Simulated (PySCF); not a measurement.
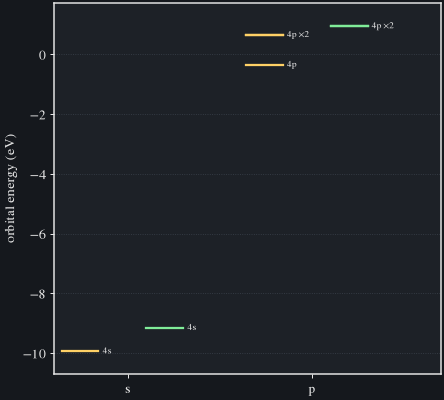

Orbital energies of the mean field, from the top down to −9.93 eV, by angular momentum, α spin at the left of each column and β at the right; ×n counts the orbitals under one label. The highest filled orbital is 4p β at 0.958 eV, the lowest empty one p β at 1.21 eV. A filled level above zero isn't a property of the atom (see the remarks).

Se⁻: atomic calculation

Se⁻, configuration 1s2 2s2 2p6 3s2 3p6 3d10 4s2 4p5, multiplicity 2. Computed at this level: unrestricted PBE, aug-cc-pV5Z-PP with ECP10, scalar-relativistic core potential (PySCF).

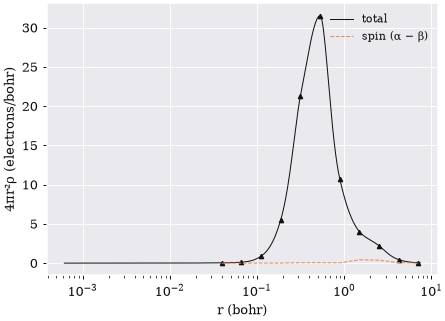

Spherically averaged radial density 4πr²ρ of the mean field (valence electrons alone, under a core potential) and its spin part; markers are the stored points, which are sparse, and the line is a monotone interpolation between them. The largest stored value is 31.5 electrons/bohr at r = 0.53 bohr. Root-mean-square radii of the shells: 3s 0.620, 3p 0.643, 3d 0.695, 4s 1.97, 4p 2.95 bohr. That of 4p is set by the basis, since the level lies above zero.

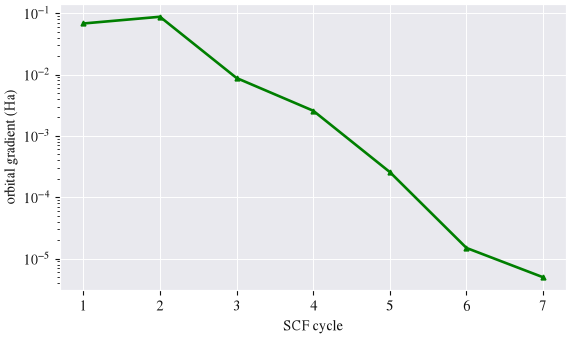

Convergence: orbital gradient against the SCF cycle. The residual falls almost steadily, with no more than small rises or pauses. It goes from 0.068 to 5.0×10⁻⁶ in 7 steps.

These pictures come from the run below.

### Input file
```python
from pyscf import gto, scf, dft, mp, cc
import basis_set_exchange as bse
txt = bse.get_basis("aug-cc-pV5Z-PP", elements=["Se"], fmt="nwchem", header=False)
cut = txt.index("\nECP")
mol = gto.M(atom="Se 0 0 0", charge=-1, spin=1, symmetry="D2h",
            basis=gto.basis.parse(txt[:cut]),
            ecp={"Se": gto.basis.parse_ecp(txt[cut:])})
mf = dft.UKS(mol, xc="PBE")
mf.irrep_nelec = {'Ag': (4, 4), 'B1g': (1, 1), 'B2g': (1, 1), 'B3g': (1, 1), 'B1u': (2, 2), 'B2u': (2, 2), 'B3u': (2, 1)}
mf.kernel()
```

The script is an equivalent of what the driver set up; the driver started from orbitals of its own, so the log can be shorter than this script's would be, and it computed the properties (radii, ⟨L²⟩, response) afterwards. It held the occupations shell by shell, which the script's counts by irreducible representation don't always enforce.

Launched within a batch (the task file carries these settings):
```bash
OMP_NUM_THREADS=2 python <driver script> TASK.json OUT
```

### Log (extracts)
```
damping factor = 0
level_shift factor = 0
DIIS = <class 'pyscf.scf.diis.CDIIS'>
diis_start_cycle = 1
diis_space = 10
diis_damp = 0
SCF conv_tol = 1e-09
SCF conv_tol_grad = None
number electrons alpha = 13  beta = 12
XC functionals = PBE
    J. P. Perdew, K. Burke, and M. Ernzerhof.,  Phys. Rev. Lett. 77, 3865 (1996)
    J. P. Perdew, K. Burke, and M. Ernzerhof.,  Phys. Rev. Lett. 78, 1396 (1997)
    J. P. Perdew, K. Burke, and M. Ernzerhof.,  Phys. Rev. Lett. 77, 3865 (1996)
    J. P. Perdew, K. Burke, and M. Ernzerhof.,  Phys. Rev. Lett. 78, 1396 (1997)
cycle= 1 E= -373.206375334903  delta_E= -0.0199  |g|= 0.0679  |ddm|= 0.975
cycle= 2 E= -373.205637586852  delta_E= 0.000738  |g|= 0.0874  |ddm|= 0.167
cycle= 3 E= -373.206999134947  delta_E= -0.00136  |g|= 0.00877  |ddm|= 0.126
cycle= 4 E= -373.207049343937  delta_E= -5.02e-05  |g|= 0.00257  |ddm|= 0.0276
cycle= 5 E= -373.207055615532  delta_E= -6.27e-06  |g|= 0.000257  |ddm|= 0.00721
cycle= 6 E= -373.207055698406  delta_E= -8.29e-08  |g|= 1.49e-05  |ddm|= 0.00098
cycle= 7 E= -373.207055698821  delta_E= -4.15e-10  |g|= 4.96e-06  |ddm|= 0.000105
converged SCF energy = -373.207055698821  <S^2> = 0.75429264  2S+1 = 2.004288
```

### Results in brief

- outcome: converged; a filled orbital lies above zero
- total energy (valence electrons, under a core potential): −373.207056 hartree
- ⟨S²⟩: 0.754
- ⟨L²⟩: 2.03
- SCF iterations: 7
- hardware: 2 threads of Arm Neoverse V2, 23 GiB of memory available, shared host
- wall time: 1.1 s (CPU time 2.2 s)

### Notes

The highest filled orbital (4p, 0.958 eV) lies above zero. That is common for anions, where the functional's self-interaction leaves the outer electrons unbound; only the finite basis holds them, so such levels depend on it.
